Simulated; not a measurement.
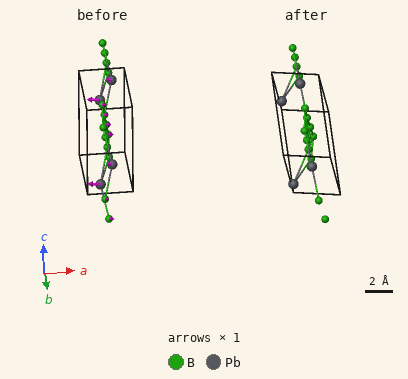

The structure of crystalline B4Pb (a generated structure, set up in P1) before (left) and after (right) a relaxation, at one scale. The purple arrows give the displacements (the part carried along by the change of the cell is left out), at their true length.

Style: ball-and-stick. Shown: the cell of the calculation, from a free direction.

Theory: DFT PBE, scalar-relativistic, plane waves, PAW. Settings: plane-wave cutoff 420 eV; k-point mesh 12 × 6 × 6; occupations gaussian; smearing width 0.1 eV; no spin polarisation; cell and atoms relaxed; force threshold 0.01 eV/Å; at most 80 steps.

**Summarise the run.**

The run was cut off at its time limit before the relaxation converged, so the last structure is only a point on the way. Over 14 accepted moves (17 points after the start) the energy falls by 13.0 meV per atom. Largest force component: 0.11 eV/Å at the start, 0.0027 eV/Å at the end. The pressure goes from 0.16 to −0.01 GPa. The line search rejected the trial steps at points 9, 16 of the run. The SCF was repeated once at an unchanged geometry on a basis and grid sized afresh for the cell, which shifted the energy by 2.1 meV per atom at most. The largest move relative to the cell is that of a Pb atom, 0.99 Å along −a. Largest moves by element: Pb 0.99 Å, B 0.42 Å. The volume changes by +1.5 %, with a 3.466 → 3.597 Å (+3.8 %), b 6.448 → 6.436 Å (−0.2 %), c 7.026 → 7.084 Å (+0.8 %), α 92.2° → 89.4°, β 90.5° → 104.3°, γ 93.5° → 91.1°. Near-neighbour distances that change, for instance: B–Pb 4.006 → 2.839 Å, B–Pb 2.871 → 3.832 Å, B–Pb 2.929 → 3.021 Å, B–Pb 2.938 → 2.862 Å. Bond angles that change, for instance: B–B–Pb 155.6° → 152.4°, B–B–B 179.3° → 176.4°, B–B–B 179.6° → 177.0°. The space group stays P1 (No. 1). The run took 12 min on 1 thread of AMD EPYC 9R45 96-Core Processor (Zen 5) (shared host), peak memory 1.2 GiB.
